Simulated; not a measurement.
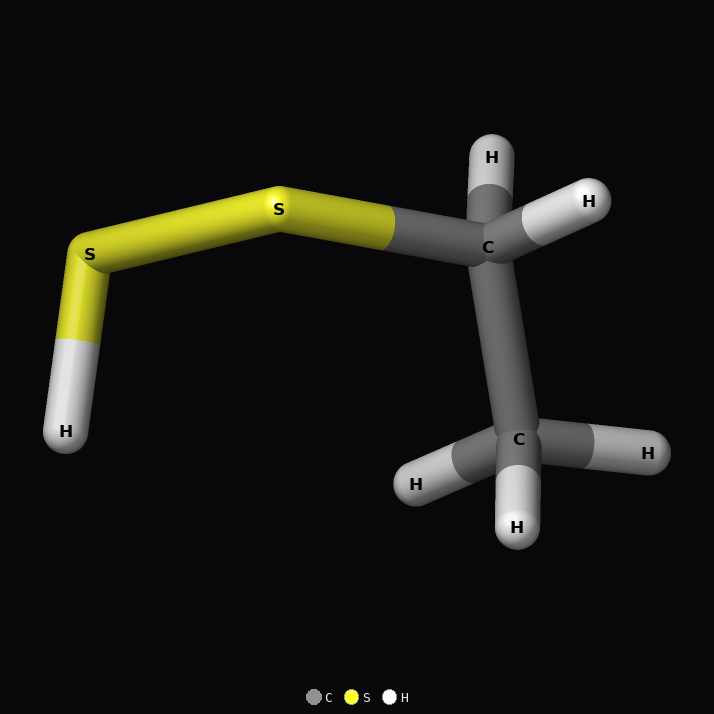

The structure as it stands in the input.

The calculation was set up as follows.

```yaml
crystal:
  periodic: [false, false, false]
  atoms:
    - {symbol: C, position_ang: [-1.002213, 0.465263, -0.026908]}
    - {symbol: C, position_ang: [-0.248676, -0.711079, 0.549634]}
    - {symbol: S, position_ang: [1.515257, -0.403231, 0.832119]}
    - {symbol: S, position_ang: [2.269177, -0.222977, -1.052008]}
    - {symbol: H, position_ang: [-2.061801, 0.221544, -0.142286]}
    - {symbol: H, position_ang: [-0.917866, 1.341596, 0.618839]}
    - {symbol: H, position_ang: [-0.612474, 0.726166, -1.013292]}
    - {symbol: H, position_ang: [-0.616686, -0.970483, 1.548046]}
    - {symbol: H, position_ang: [-0.344435, -1.600234, -0.076561]}
    - {symbol: H, position_ang: [2.102918, 1.102334, -1.234483]}
basis:
  gaussian: {orbitals: def2-SVP}
hamiltonian: {xc: {name: PBE}, dispersion: d3bj}
md: {timestep: 0.5 fs, n_steps: 50, ensemble: nve, temperature: 300, initial_velocities: maxwell_boltzmann, seed: 255}
```

Command:

```sh
dft run in.yaml --threads 2 --pin off --events-out ev --progress --plain --max-ram 4352MiB
```

Output (its end):

```
mean field -23821.76743029 eV, -875.4338060894 hartree, gradient 1.9e-5 eV, S^2 0.000000; 1 other end points of the search recorded, 0 dependent functions left out
the calculation of the forces begins
reference -23821.76745912 eV, -875.4338071488 hartree; 25, 25 occupied and 69, 69 virtual orbitals, 1074 factors
md step    50: t =    25.00 fs  T =   161.0 K  F+E_penalty+E_count = -23822.00528771 eV  E_kin = 0.166496 eV  conserved = -23821.83879142 eV  (30 SCF iters)
Total energy: -23822.00531653 eV, -875.4425482475 hartree
Atom 0 at    -1.070622     0.482112    -0.033986 Å, force     0.713439     0.610588    -0.753320 eV/Å
Atom 1 at    -0.260031    -0.687347     0.473900 Å, force     0.091871    -0.690342     1.603007 eV/Å
Atom 2 at     1.561278    -0.423299     0.891209 Å, force    -1.040226     0.182205    -0.952132 eV/Å
Atom 3 at     2.266770    -0.219002    -1.066003 Å, force     0.226495     0.269305    -0.217383 eV/Å
Atom 4 at    -2.158603     0.315397     0.080845 Å, force    -0.010439    -0.053392     0.030922 eV/Å
Atom 5 at    -0.793748     1.484923     0.384509 Å, force    -0.114244    -0.486472     0.164385 eV/Å
Atom 6 at    -0.837159     0.533491    -1.118389 Å, force    -0.282361     0.304527    -0.101780 eV/Å
Atom 7 at    -0.624798    -1.011624     1.487235 Å, force     0.002294    -0.011052    -0.318544 eV/Å
Atom 8 at    -0.373679    -1.560178    -0.217043 Å, force     0.288939     0.178436     0.281408 eV/Å
Atom 9 at     1.900895     1.087209    -1.364425 Å, force     0.124232    -0.303802     0.263437 eV/Å
Dipole moment:    -0.378396     0.142176    -0.056673 e Å
```

Self-consistency was reached.

Cost: the calculation behind this (10 atoms in its input) took 80 s of wall time on 2 threads of Arm Neoverse V1. The host was shared, so the time is rough. The program was a development build.
